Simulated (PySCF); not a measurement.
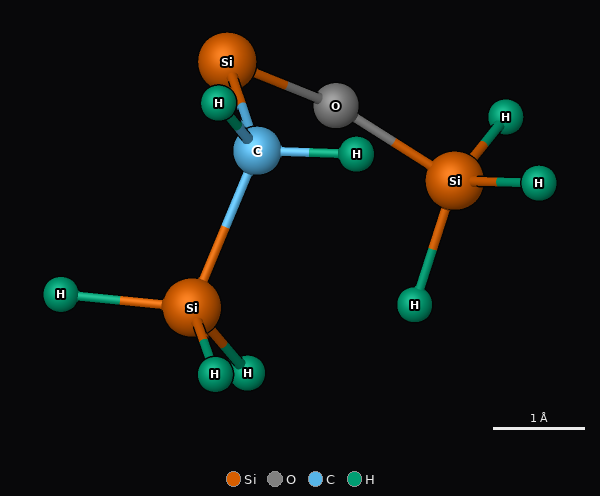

Figure 1. The structure as given in the input (ball-and-stick view, seen at a tilt).

Geometry relaxation, with input and output: CH$_{8}$OSi$_{3}$

System: CH$_{8}$OSi$_{3}$, SMILES [SiH3]C[Si]O[SiH3].
Method: PBE0-D3(BJ)/def2-SVP geometry optimisation, gas phase (PySCF 2.14.0).

## Input file
```
{"job": {"xc": "PBE0", "basis": "def2-SVP", "d3": "d3bj", "grid": 2, "kind": "geom", "shake": 0.01}, "charge": 0, "multiplicity": 1}
Si    -0.879083     1.594899    -0.527237
O      0.009077     1.575005     0.826249
Si     0.764990     0.899862     2.066673
C     -1.218428    -0.239279    -0.811123
Si     0.203914    -1.081318    -1.709360
H     -0.038547    -0.178647     2.619528
H      0.953217     1.986241     3.038683
H      2.076076     0.400651     1.565396
H     -1.430138    -0.748600     0.162071
H     -2.155489    -0.376736    -1.400514
H      1.427568    -0.969429    -0.900912
H     -0.078709    -2.492716    -1.925799
H      0.375763    -0.387304    -2.996251
```

The first line tells a small driver script what to run in PySCF; the rest is the geometry in Å.

Machine: 1 CPU thread, shared host.

Command:
```bash
OMP_NUM_THREADS=1 python <driver script> task.json out
```

## What the program printed
```
step   0  E = -985.78712842  max force = 0.028638
step   1  E = -985.79523837  max force = 0.004185
step   2  E = -985.79564255  max force = 0.002241
step   3  E = -985.79593577  max force = 0.001766
step   4  E = -985.79567856  max force = 0.002840
step   5  E = -985.79602752  max force = 0.001927
step   6  E = -985.79606780  max force = 0.001391
step   7  E = -985.79608768  max force = 0.001316
step   8  E = -985.79611654  max force = 0.001212
step   9  E = -985.79615054  max force = 0.001338
step  10  E = -985.79617881  max force = 0.001030
step  11  E = -985.79619622  max force = 0.000713
step  12  E = -985.79620462  max force = 0.000351
optimisation converged
```

## Trajectory as extended XYZ (Å, eV, eV/Å), 8 of the 13 frames kept, from step=0 to step=12
```
13
Properties=species:S:1:pos:R:3:forces:R:3 step=0 energy=-26824.63409
Si   -0.8791    1.5949   -0.5272   -1.0082   0.6323  -1.4726
O     0.0091    1.5750    0.8263   -0.3726   0.7378  -0.6735
Si    0.7650    0.8999    2.0667    1.4119  -0.2501   1.0152
C    -1.2184   -0.2393   -0.8111   -0.7365  -0.5552   0.4983
Si    0.2039   -1.0813   -1.7094   -0.4815   0.3955   0.3182
H    -0.0386   -0.1787    2.6195   -0.3406  -0.6382   0.3852
H     0.9532    1.9862    3.0387    0.1620   0.0990   0.4973
H     2.0761    0.4007    1.5654    0.0947  -0.1346   0.1797
H    -1.4301   -0.7486    0.1621    0.3285   0.0954  -0.2644
H    -2.1555   -0.3767   -1.4005    0.4077   0.1697  -0.0643
H     1.4276   -0.9694   -0.9009    0.4404   0.0637   0.1905
H    -0.0787   -2.4927   -1.9258   -0.1038  -0.7317  -0.1968
H     0.3758   -0.3873   -2.9962    0.1980   0.1163  -0.4127
13
Properties=species:S:1:pos:R:3:forces:R:3 step=2 energy=-26824.86577
Si   -0.9697    1.6250   -0.5960    0.0287  -0.0282   0.0701
O    -0.0143    1.6077    0.7751   -0.0284   0.0658  -0.1152
Si    0.8164    0.9315    2.0459    0.0002  -0.0795   0.0384
C    -1.2606   -0.2481   -0.8420   -0.0607   0.0294  -0.0069
Si    0.1810   -1.1513   -1.6511    0.0282   0.0097  -0.0170
H     0.0795   -0.2612    2.5691    0.0109  -0.0017  -0.0116
H     0.9456    1.9366    3.1382   -0.0106   0.0138  -0.0085
H     2.1732    0.5082    1.5935   -0.0007   0.0131  -0.0056
H    -1.4620   -0.7354    0.1303    0.0134  -0.0110  -0.0018
H    -2.1420   -0.3911   -1.4940    0.0185   0.0051   0.0199
H     1.3935   -1.0776   -0.7781   -0.0016  -0.0145   0.0147
H    -0.1395   -2.5888   -1.9063   -0.0011  -0.0047   0.0139
H     0.5206   -0.5130   -2.9619    0.0033   0.0025   0.0097
13
Properties=species:S:1:pos:R:3:forces:R:3 step=3 energy=-26824.87375
Si   -0.9858    1.6453   -0.6006   -0.0695   0.0282  -0.0361
O    -0.0297    1.6190    0.7646    0.0063   0.0356  -0.0908
Si    0.8503    0.9100    1.9830    0.0232  -0.0353   0.0213
C    -1.2994   -0.2216   -0.8556   -0.0408  -0.0231   0.0624
Si    0.1737   -1.1520   -1.5713   -0.0273  -0.0425   0.0287
H     0.2337   -0.3916    2.3859    0.0133  -0.0045   0.0056
H     0.8632    1.8355    3.1488    0.0015  -0.0070   0.0457
H     2.2453    0.6745    1.5119    0.0031  -0.0045   0.0136
H    -1.5505   -0.7041    0.1106    0.0097   0.0321  -0.0710
H    -2.1499   -0.3575   -1.5490    0.0296   0.0112   0.0432
H     1.3253   -1.0993   -0.6185    0.0144  -0.0011   0.0077
H    -0.1614   -2.5863   -1.8281    0.0144   0.0024  -0.0112
H     0.6072   -0.5294   -2.8592    0.0219   0.0085  -0.0192
13
Properties=species:S:1:pos:R:3:forces:R:3 step=5 energy=-26824.87624
Si   -1.0033    1.6643   -0.6094   -0.0991   0.0266  -0.0555
O    -0.0439    1.6299    0.7518    0.0610   0.0199  -0.0342
Si    0.8749    0.8956    1.9286   -0.0003  -0.0109   0.0236
C    -1.3270   -0.2011   -0.8630    0.0173  -0.0306   0.0338
Si    0.1667   -1.1535   -1.5064   -0.0401  -0.0354   0.0306
H     0.3540   -0.4734    2.2294    0.0066   0.0027   0.0162
H     0.8100    1.7337    3.1581    0.0010  -0.0129   0.0320
H     2.2868    0.7978    1.4601    0.0043  -0.0051   0.0083
H    -1.6138   -0.6741    0.0970   -0.0043   0.0306  -0.0383
H    -2.1543   -0.3359   -1.5824    0.0094   0.0030   0.0234
H     1.2726   -1.1073   -0.4998    0.0125   0.0033  -0.0090
H    -0.1703   -2.5870   -1.7647    0.0127   0.0035  -0.0176
H     0.6694   -0.5463   -2.7769    0.0190   0.0053  -0.0133
13
Properties=species:S:1:pos:R:3:forces:R:3 step=7 energy=-26824.87788
Si   -1.0119    1.6642   -0.6179   -0.0269  -0.0159   0.0271
O    -0.0402    1.6388    0.7387    0.0677   0.0083  -0.0127
Si    0.8688    0.9034    1.9263   -0.0334   0.0017   0.0099
C    -1.3225   -0.2065   -0.8563    0.0297  -0.0029  -0.0250
Si    0.1687   -1.1584   -1.5076    0.0020   0.0083  -0.0003
H     0.3300   -0.4548    2.2446   -0.0026  -0.0012  -0.0064
H     0.8162    1.7453    3.1556   -0.0058   0.0011  -0.0110
H     2.2805    0.7779    1.4640   -0.0014   0.0081  -0.0021
H    -1.6047   -0.6707    0.1069   -0.0052   0.0003   0.0239
H    -2.1552   -0.3480   -1.5669   -0.0106  -0.0062  -0.0095
H     1.2846   -1.1086   -0.5116   -0.0047  -0.0022   0.0018
H    -0.1593   -2.5924   -1.7730   -0.0058   0.0002  -0.0028
H     0.6670   -0.5475   -2.7802   -0.0029   0.0004   0.0072
13
Properties=species:S:1:pos:R:3:forces:R:3 step=9 energy=-26824.87959
Si   -1.0322    1.6541   -0.6310    0.0425  -0.0167   0.0688
O    -0.0214    1.6599    0.7010    0.0059  -0.0127  -0.0433
Si    0.8666    0.9254    1.9060   -0.0414   0.0038   0.0069
C    -1.3188   -0.2243   -0.8442   -0.0413   0.0218  -0.0100
Si    0.1731   -1.1740   -1.4899    0.0490   0.0230  -0.0264
H     0.3170   -0.4290    2.2230    0.0022  -0.0006  -0.0155
H     0.7949    1.7688    3.1334    0.0003   0.0111  -0.0158
H     2.2847    0.7956    1.4660    0.0008   0.0048  -0.0015
H    -1.6024   -0.6707    0.1274    0.0136  -0.0149   0.0141
H    -2.1549   -0.3785   -1.5490    0.0011  -0.0043  -0.0038
H     1.2815   -1.1401   -0.4853   -0.0117  -0.0106   0.0089
H    -0.1541   -2.6016   -1.7882   -0.0101  -0.0029   0.0100
H     0.6880   -0.5430   -2.7468   -0.0108  -0.0020   0.0076
13
Properties=species:S:1:pos:R:3:forces:R:3 step=10 energy=-26824.88036
Si   -1.0404    1.6456   -0.6355    0.0385  -0.0026   0.0377
O    -0.0083    1.6671    0.6792   -0.0122  -0.0171  -0.0370
Si    0.8643    0.9377    1.8978   -0.0208   0.0054   0.0082
C    -1.3174   -0.2352   -0.8375   -0.0530   0.0244   0.0078
Si    0.1768   -1.1802   -1.4843    0.0378   0.0164  -0.0210
H     0.3060   -0.4126    2.2168    0.0032  -0.0012  -0.0096
H     0.7826    1.7918    3.1169    0.0019   0.0061  -0.0066
H     2.2862    0.8012    1.4724    0.0013   0.0007   0.0007
H    -1.5960   -0.6771    0.1381    0.0165  -0.0163  -0.0002
H    -2.1559   -0.3962   -1.5381    0.0048  -0.0034   0.0016
H     1.2785   -1.1597   -0.4722   -0.0077  -0.0081   0.0072
H    -0.1533   -2.6035   -1.7996   -0.0049  -0.0023   0.0080
H     0.6986   -0.5363   -2.7314   -0.0055  -0.0020   0.0031
13
Properties=species:S:1:pos:R:3:forces:R:3 step=12 energy=-26824.88106
Si   -1.0392    1.6384   -0.6409   -0.0030   0.0094  -0.0181
O     0.0066    1.6662    0.6602    0.0021  -0.0108  -0.0001
Si    0.8625    0.9453    1.8946    0.0057   0.0051   0.0031
C    -1.3196   -0.2423   -0.8325   -0.0151   0.0061   0.0137
Si    0.1788   -1.1804   -1.4842   -0.0047  -0.0017   0.0019
H     0.2973   -0.4016    2.2152    0.0008  -0.0008   0.0029
H     0.7698    1.8134    3.1026   -0.0008  -0.0033   0.0051
H     2.2888    0.8018    1.4866    0.0001  -0.0008   0.0009
H    -1.5847   -0.6881    0.1453    0.0045  -0.0040  -0.0078
H    -2.1613   -0.4094   -1.5275    0.0016  -0.0020   0.0030
H     1.2723   -1.1730   -0.4635    0.0020   0.0014  -0.0005
H    -0.1548   -2.6008   -1.8098    0.0024   0.0009  -0.0024
H     0.7054   -0.5270   -2.7237    0.0043   0.0007  -0.0017
```

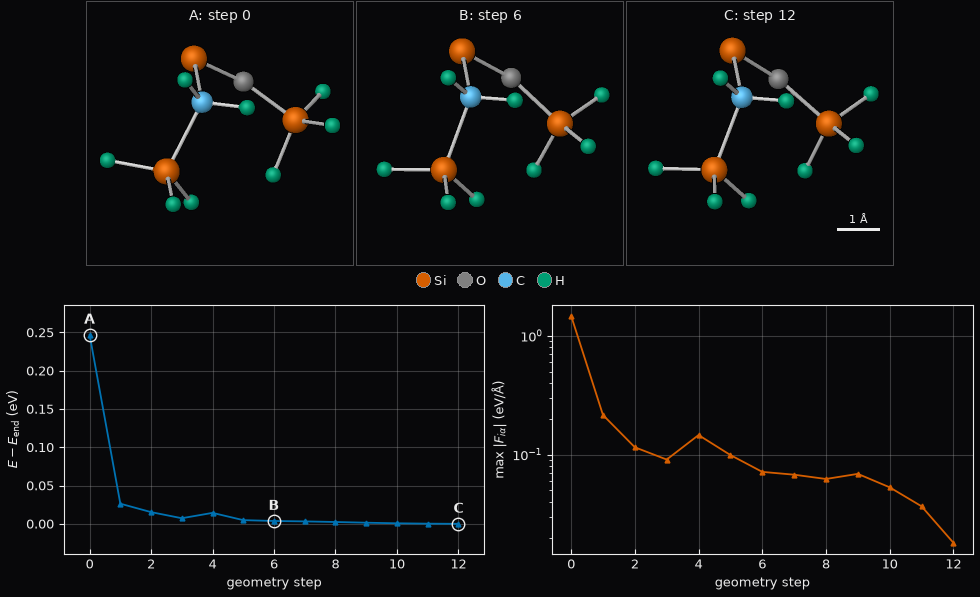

Figure 2. Frames of the relaxation (ball-and-stick view, seen at a tilt) above the curves, on which the letters mark them (steps are counted from 0).

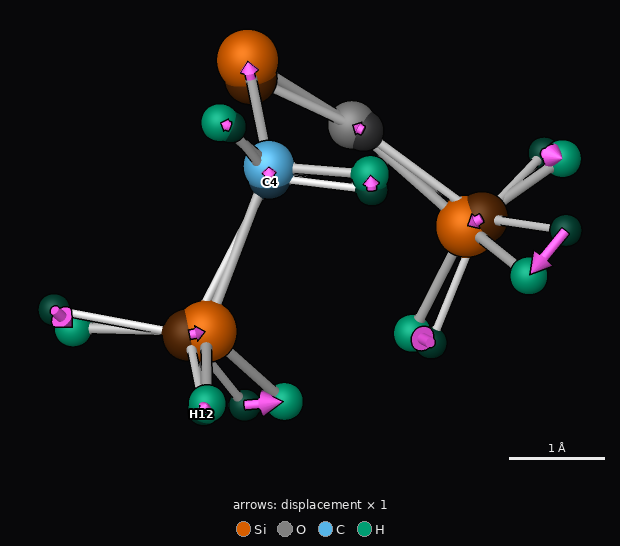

Figure 3. Start (faint) and end (solid) with the displacements as pink arrows, at true length (ball-and-stick view, seen at a tilt). The two geometries are laid on each other by the best rigid fit. After 12 geometry steps the energy has fallen by 0.247 eV. The largest force component goes from 1.5 to 0.018 eV/Å. The largest move after the best rigid fit is that of H6, 0.62 Å. By element the largest moves are H 0.62 Å, Si 0.21 Å, O 0.14 Å, C 0.13 Å. Distances before and after: O2–Si3 1.602 → 1.666 Å, Si1–O2 1.619 → 1.670 Å, Si3–H6 1.454 → 1.495 Å, Si5–H12 1.456 → 1.495 Å. Among the angles that change: H9–C4–H10 104.2° → 108.2°, Si5–C4–H9 110.8° → 107.2°, O2–Si3–H7 105.1° → 108.5°. (Atoms are counted from 1 in the order of the input.)

## Results in brief

| quantity | value |
| --- | --- |
| outcome | converged |
| total energy | −985.796205 hartree |
| dipole moment | 1.36 D |
| point group | C1 |
| wall time | 2.4 min |
| peak memory | 0.59 GiB |

Hardware used: one thread of Arm Neoverse V1. The machine was shared with other jobs.
